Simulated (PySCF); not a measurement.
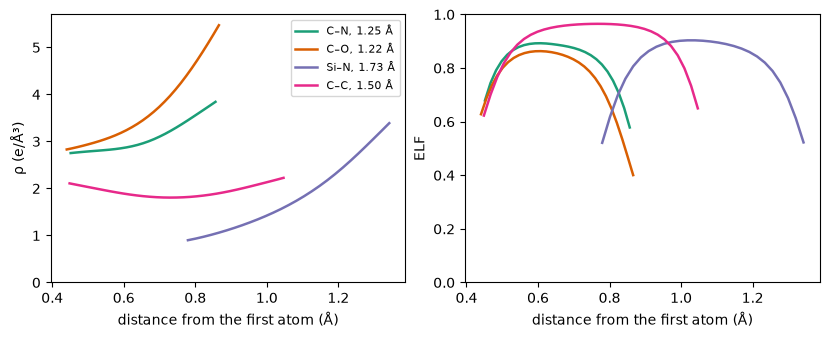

Figure 1: C$_{3}$H$_{11}$N$_{3}$OSi$_{2}$ (SMILES CN([SiH3])[SiH2]/N=C\C(N)=O). Total electron density and ELF along straight lines between neighbouring atoms. The curves leave out the atomic cores.

Geometry: GFN2-xTB.

All numbers below come from PBE0/pcSseg-1, SCF density, gas phase, non-relativistic (PySCF 2.14.0).

```xyz
20

C    -2.6252    1.4142    0.1184
N    -1.7587    0.3075   -0.2100
Si   -2.5103   -1.1348   -0.8055
Si   -0.0974    0.5884    0.2117
N     0.6561   -0.8099   -0.5072
C     1.8850   -1.0128   -0.4878
C     2.8281   -0.0594    0.1736
N     4.1358   -0.3804    0.1287
O     2.4016    0.9429    0.7128
H    -2.8170    1.4552    1.1953
H    -2.1592    2.3582   -0.1671
H    -3.5808    1.3312   -0.3954
H    -2.8619   -0.9490   -2.2237
H    -3.7586   -1.3360   -0.0514
H    -1.6200   -2.2704   -0.6168
H     0.2783    1.8444   -0.4371
H     0.0227    0.6096    1.6708
H     2.3057   -1.9010   -0.9605
H     4.8110    0.2302    0.5610
H     4.4595   -1.2173   -0.3226
```

What can be read from the curves?

Answer. C–N (1.25 Å): ρ at the midpoint is about 2.9 e/Å³; the ELF peaks at about 0.90 between the atoms: a short, multiple covalent bond.
C–O (1.22 Å): ρ at the midpoint is about 3.2 e/Å³; the ELF peaks at about 0.85 between the atoms (a short, multiple covalent bond).
Si–N (1.73 Å): ρ is about 1.1 e/Å³ halfway; the ELF peaks at about 0.90 between the atoms; a polar covalent bond.
C–C (1.50 Å): ρ at the midpoint is about 1.8 e/Å³; the ELF peaks at about 0.95 between the atoms, as expected for a covalent bond.

Run time: the PBE0/pcSseg-1 NMR shielding run behind this (20 atoms in its input) needed 1.9 min (wall time) on one thread of Arm Neoverse N1, with a peak memory of 1 GiB. The host was shared with other jobs.
